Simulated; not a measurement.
Wannier-function calculation, with input and output: ZnBr₂

System: ZnBr₂ (R3m, 3 atoms in the cell).
Method: maximally localised Wannier functions of r2SCAN bands, plane waves, PAW, no spin polarisation.

The structure was built on a prototype by a generator. The geometry comes from this level: r2scan-rvv10. It belongs to a series of runs on one base structure; here: anion s p.

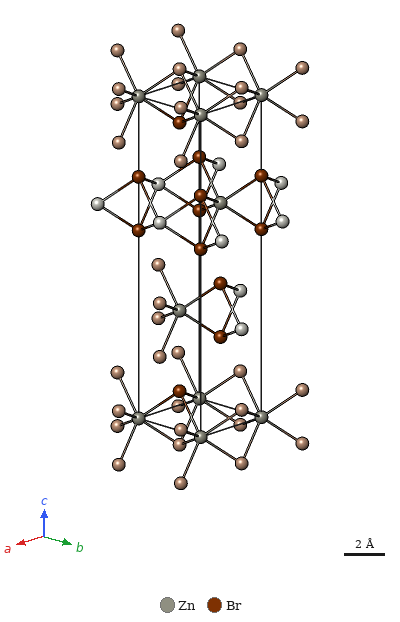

**Figure 1.** The structure as given in the input (ball-and-stick view of the cell 3 times as large as that of the calculation, set on its symmetry axes, seen at an oblique angle; neighbours outside the cell are drawn fainter). An atom can appear more than once, as a periodic image.

**The input**
```yaml
crystal:
  lattice:
    - [1.8140475622, 1.0473408484, 6.5474462414]
    - [-1.8140475622, 1.0473408484, 6.5474462414]
    - [0.0, -2.0946816968, 6.5474462414]
  atoms:
    - { symbol: Zn, position: [2.7674e-06, 2.7674e-06, 2.7674e-06] }
    - { symbol: Br, position: [0.4164380184, 0.4164380184, 0.4164380184] }
    - { symbol: Br, position: [0.2502258808, 0.2502258808, 0.2502258808] }
kpoints:
  mp_grid: { grid: [6, 6, 6] }
  band_path:
    path:
      - [[0.0, 0.0, 0.0], [-0.5, -0.5, -0.5], [-0.5, -0.1837251707118, -0.8162748292882]]
      - [[-0.1837251707118, 0.1837251707118, -0.5], [9.555071138512e-17, 6.021121492441e-17, -0.5], [0.0, 0.0, 0.0], [1.482165438707e-16, 0.3418625853559, -0.3418625853559]]
      - [[-0.3418625853559, 1.204224298488e-16, -0.6581374146441], [-0.5, 4.974343692741e-17, -0.5], [0.0, 0.0, 0.0]]
    npoints: 10
hamiltonian:
  xc: r2scan
scf:
  occupations: { method: fixed }
  n_extra_bands: 6
output:
  forces: false
  stress: false
  eigenvalues: true
  wannier:
    kmesh: [6, 6, 6]
    projections: [{ species: Br, l: s, shell: 4 }, { species: Br, l: p, shell: 4 }]
    minimise: true
    write_hr: true
    conv_tol: 1.0e-08
    max_iter: 3000
```

**File wannier.win**
```
! dft wannier90 interface
! projections by site (counted from 0) and shell: 1 4S, 2 4S, 1 4P, 2 4P
! states of the run's bands (counted from 1): 1-2, 8-13
! their least projectability: 0.7956
num_bands = 8
num_wann  = 8
num_iter  = 2000
conv_tol = 1e-8
conv_window = 5
guiding_centres = true
write_hr = true

begin unit_cell_cart
Ang
       1.8140475622355468        1.047340848379477             6.5474462414
      -1.8140475622355468        1.047340848379477             6.5474462414
                      0.0       -2.094681696758954             6.5474462414
end unit_cell_cart

begin atoms_frac
Zn                 2.7674e-6                2.7674e-6                2.7674e-6
Br              0.4164380184             0.4164380184             0.4164380184
Br              0.2502258808             0.2502258808             0.2502258808
end atoms_frac

mp_grid = 6 6 6
```

Command:
```bash
dft run input.yaml --threads 4 --pin off --max-ram 3686MiB --backend cpu --events-out ev --progress --plain --runs-dir out
```

**Output**
```
basis.fft_grid_basis auto: the FFT boxes are laid along the combinations [[1, 0, -1], [0, 1, -1], [0, 0, 1]] of the cell's own vectors, 3.628, 3.628 and 6.874 Å long. The dense box has 27×27×54 points. Along the cell's own vectors, as sized, it would have 54×54×54, 4.00 times as many. Of the 6 symmetry operations that the crystal satisfies within crystal.symmetry.tolerance (time reversal apart; of a slab, those that keep its plane) the dense box along the cell's own vectors carries 6, and the one as laid loses 4 of those. basis.fft_grid_basis: typed keeps the cell's own vectors: state it where this run's energies or levels are differenced outside the engine with another run's, or held beside a run that keeps those vectors.
scf.n_extra_bands = 6 over 13 filled bands (N_el = 26.0): the run solves 19 bands
Engine: dft, aarch64-unknown-linux-gnu
Pseudopotentials: kind: paw
Pseudopotential: Zn, paw, valence charge 12, recommended cutoff 500 eV (meta_gga), Zn.paw
Pseudopotential: Br, paw, valence charge 7, recommended cutoff 500 eV (meta_gga), Br.paw
Functional definition: r2SCAN
  parameter k0 = 0.174
  parameter k1 = 0.065
  parameter a1 = 4.9479
  exchange = r2scan_x(k0 = k0, k1 = k1, a1 = a1)
  correlation = r2scan_c
Crystal: 3 atoms, lattice volume = 74.638 Å³
Basis set: ecut = 500 eV, 1937 PW (Γ), FFT grids on a1−a3, a2−a3, a3, exchange–correlation on 108×108×216 points (64 copies of the dense FFT grid, shifted against one another)
Bands: 19, of which v1, the nominal top of the filled ones, is band 13 counted from 1 (12 counted from 0)
Symmetry: 6 space group operations
Space group: R3m (ITA 160), of the structure as read, at distance tolerance 4.2e-5 Å
k-points: 32 of 216 (time reversal used)
Non-local potential: Zn, projectors of the file, l = 0: 2, l = 1: 2, l = 2: 3, l = 3: 1
Non-local potential: Br, projectors of the file, l = 0: 2, l = 1: 2, l = 2: 2
PAW form: soft (Blöchl's): semilocal exchange-correlation on the pseudo side does not see the compensation charge
PAW frozen core: Zn, regenerated for the run's functional (the file was generated under x = pbe(κ = 0.804, μ = 0.2195149727645171), c = pbe(β = 0.06672455060314922))
PAW frozen core: Br, regenerated for the run's functional (the file was generated under x = pbe(κ = 0.804, μ = 0.2195149727645171), c = pbe(β = 0.06672455060314922))
PAW one-centre angular grid: Zn, 590 points (default); XC on 261 of its mesh's 2673 points in the sphere
PAW one-centre angular grid: Br, 302 points (default); XC on 160 Gauss nodes
Initial density: superposition of atomic densities (neutral atoms: chi_scale 0, normalization atom), corrected by the library's trained network
Initial wavefunctions: pseudopotential atomic-orbital guess
Functional: x = r2scan, c = r2scan; τ floored in thin density (d = 2e-4 eV/Å³)
SCF iter   1: F=—  HF=-8913.739120 eV  |F-HF|=—  |Δ(HF+E_count)|=         —  Δρ=1.18e-2  dr2=6.72e-2  dr2_τ=7.06e-3  ethr=1.77e-3  ⟨swp⟩=5.1  Hψ=2755  notcnv=0  defer=128
preconditioner: auto → none  [insulator: Δε(μ)=2.942 eV  Ē_g=13.573 eV  n_scr=16 (ndim 8)  ℏωp=21.9 eV  f_vac=0.031  ε∞_Penn≈3.6]
SCF iter   2: F=—  HF=-8913.739665 eV  |F-HF|=—  |Δ(HF+E_count)|=   5.46e-4  Δρ=2.01e-3  dr2=5.36e-3  dr2_τ=4.26e-4  ethr=2.58e-4  ⟨swp⟩=2.0  Hψ=1296  notcnv=0  defer=128
SCF iter   3: F=—  HF=-8913.738148 eV  |F-HF|=—  |Δ(HF+E_count)|=   1.52e-3  Δρ=1.96e-3  dr2=1.48e-3  dr2_τ=1.54e-5  ethr=2.06e-5  ⟨swp⟩=2.0  Hψ=981  notcnv=0  defer=128
SCF iter   4: F=—  HF=-8913.738373 eV  |F-HF|=—  |Δ(HF+E_count)|=   2.24e-4  Δρ=7.76e-4  dr2=3.47e-4  dr2_τ=2.89e-6  ethr=5.70e-6  ⟨swp⟩=2.0  Hψ=767  notcnv=0  defer=128
SCF iter   5: F=—  HF=-8913.738326 eV  |F-HF|=—  |Δ(HF+E_count)|=   4.64e-5  Δρ=8.04e-5  dr2=9.99e-6  dr2_τ=8.66e-7  ethr=1.33e-6  ⟨swp⟩=2.0  Hψ=968  notcnv=0  defer=127
SCF iter   6: F=—  HF=-8913.738324 eV  |F-HF|=—  |Δ(HF+E_count)|=   2.14e-6  Δρ=2.41e-5  dr2=3.06e-7  dr2_τ=1.33e-8  ethr=3.84e-8  ⟨swp⟩=2.0  Hψ=926  notcnv=0  defer=45
SCF iter   7: F=-8913.738324 eV  HF=-8913.738324 eV  |F-HF|=1.10e-8  |Δ(HF+E_count)|=   1.48e-7  Δρ=4.89e-6  dr2=2.40e-8  dr2_τ=8.44e-10  ethr=3.85e-10  ⟨swp⟩=9.2  Hψ=2757  notcnv=0
SCF 1 converged in 7 iterations: F = -8913.738324 eV  dr2 = 2.40e-8
  greatest PAW one-centre occupation: 0.989 electrons in one spin orbital (limit 2), on the Zn atom at site 0 (counted from 0), in its partial waves of l = 2
NSCF: frozen V_eff on 73 k-points
NSCF: frozen V_eff on 34 k-points
the Wannier pass solved 34 of the 216 points of its mesh, and has the states at the others by symmetry: states obtained by the crystal's operations at points that were solved too leave a residual of 2.36e-13 eV (read by the count's bands and the next), within 5.56e-6 eV
SCF converged after 7 iterations
Free energy (F): -8913.738324 eV
Harris-Foulkes:  -8913.738324 eV  (|F-HF|=1.10e-8)
Internal energy: -8913.738324 eV  (E = F + TS)
E sigma→0 (E₀):  -8913.738324 eV
Fermi energy:    3.820432 eV
--- Per-component energies (eV) ---
  E_band       = -44.306288
  E_kinetic    = 398.335229
  E_local      = -2739.753015  (includes V_loc(G=0)·N_el)
  E_nonlocal   = 762.962524
  E_hartree    = 1120.159799
  E_xc         = -623.684210
  E_vxc        = -279.617162  (∫ρ·V_xc dr)
  E_paw        = -6395.621626  (= ΣΔE_a)
  E_vpaw       = -440.384878  (= ΣTr[D̂ρ^β])
  E_aug_tail   = -0.000056  (compensation charges beyond the density's cutoff)
  E_vtau       = 13.827798  (kinetic-family band-sum trace: ∫τ·v_τ [+ j·A + Jᵃ·Aᵃ] dr)
  E_ewald      = -1435.637961
  E_core_change = -0.499006  (= ΣΔE_core)
  E_smearing   = -0.000000  (= −TS)
  E_closure    = 0.000000  (closes the sum)
  Σ components = -8913.738324   (vs F -8913.738324, Δ=0.00e0)
--- Band table (eV; the first three rows and the last of 32) ---
  k-point 0: bands = ["-11.3741", "-10.5774", "-2.4230", "-2.3598", "-2.3598", "-2.2382", "-2.2382", "-0.9244", "3.1466", "3.3871", "3.3871", "3.7227", "3.7227", "6.7176", "10.9989", "12.5361", "12.5361", "13.3088", "14.6686"]
  k-point 1: bands = ["-11.2011", "-10.4596", "-2.4324", "-2.3128", "-2.2836", "-2.2620", "-2.2426", "-0.7585", "2.0100", "2.5545", "3.0861", "3.4542", "3.5599", "7.6893", "11.0227", "11.9454", "12.8841", "13.1734", "14.3420"]
  k-point 2: bands = ["-10.8159", "-10.2075", "-2.4560", "-2.3101", "-2.2502", "-2.2121", "-2.1694", "-0.5955", "0.5902", "1.1666", "2.5531", "3.2638", "3.5397", "7.5776", "9.5429", "11.6504", "13.0236", "13.1900", "14.9063"]
  k-point 31: bands = ["-11.2284", "-10.7672", "-2.3602", "-2.3602", "-2.3522", "-2.2378", "-2.2378", "-0.2425", "1.7143", "3.3047", "3.3047", "3.8204", "3.8204", "7.6679", "10.5215", "12.4686", "12.4686", "13.5236", "15.4126"]
Wannier search: line search 1 of at most 3000: gauge-dependent spread (as the search counts it) 3.3396773 Å², largest recent change 3.7e-1 Å² and fall left 1.0e-2 Å² against conv_tol 1.0e-8 Å², 0 stops escaped
WARN: [file] 126 periodic images of 120 elements of H(R) lie 4.88e-4 to 1.95e-3 Å beyond their element's nearest image, near the 9.77e-4 Å window within which an element is shared among its images; whether they share it moves the interpolated H(k) by 6.0e-3 eV (Frobenius norm, root mean square over the Brillouin zone); at the model's own mesh points H(k) does not change
```

**File wannier.spreads.toml**
```
omega_i_ang2 = 10.905473210361833
omega_d_ang2 = 0.0106692695356284
omega_od_ang2 = 1.2901492983171783
omega_total_ang2 = 12.20629177821464
least_projectability = 0.7956420848313491
b_vectors_match_mmn = true
n_iter = 26
converged = true
rejected_fitted_steps = 2

[[wannier]]
r = [-0.000000006406183339685409, -0.5281983065824596, 5.26148536896878]
spread = 1.5169341367509688

[[wannier]]
r = [0.45743316412766005, 0.264099145179592, 5.261485349980321]
spread = 1.5169341370754168

[[wannier]]
r = [-0.45743313984624995, 0.2640991649246185, 5.261485375954449]
spread = 1.5169341421648213

[[wannier]]
r = [0.000000016182548500908327, -0.5276746704482869, 7.834145092334005]
spread = 1.5207613946824523

[[wannier]]
r = [0.4569796550291067, 0.2638373526674826, 7.834145086121716]
spread = 1.52076140009882

[[wannier]]
r = [-0.4569796804613327, 0.26383731734915133, 7.834145101787892]
spread = 1.5207614032090504

[[wannier]]
r = [-0.00000001747359789897173, -0.000000003778763766141692, 4.531970512442217]
spread = 1.543132833447416

[[wannier]]
r = [0.000000009147996324884621, 0.00000000034706885612257393, 8.560802431743564]
spread = 1.550072330786108

[[curvature_check]]
after_line_search = 14
omega_tilde_before_ang2 = 1.802647627748897
krylov_steps = 40
lowest_ritz_value_ang2 = -1.047570379913925
residual_ang2 = 1.268131738979615e-17
settled = true
first_negative_step = 3
curvature_along_ang2 = -1.0444738655084616
angle_rad = 0.6529298583180058
omega_tilde_after_ang2 = 1.423119508568807
outcome = "escaped"

[[curvature_check]]
after_line_search = 26
omega_tilde_before_ang2 = 1.3008185678528066
krylov_steps = 25
lowest_ritz_value_ang2 = 0.5937802233025018
residual_ang2 = 3.098819504624429e-9
settled = true
outcome = "no-negative-curvature"
```

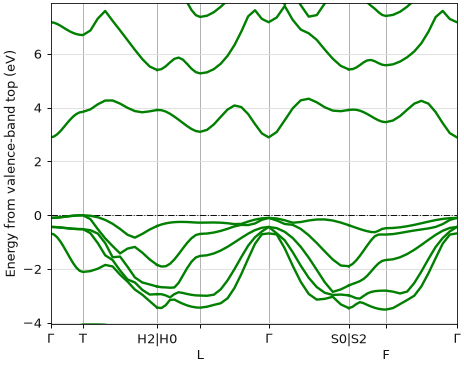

**Figure 2.** Band structure along Γ–T–H2|H0–L–Γ–S0|S2–F–Γ, with energies from the valence-band top. There is a gap of 2.90 eV on this path, indirect, from T to Γ.

**Key numbers**

| quantity | value |
| --- | --- |
| outcome | converged |
| space group (tolerance 0.01 Å) | R3m (160) |
| electrons treated | 26 |
| free energy | −8913.7383 eV |
| total spread of the Wannier functions | 12.206 Å² |
| Fermi energy | 3.820 eV |
| gap on the k-point mesh | 2.90 eV |
| hardware | 4 threads of Arm Neoverse V2, 112 GiB of memory available, shared host |
| wall time | 6.8 s (CPU time 25 s) |
| peak memory | 0.52 GiB |
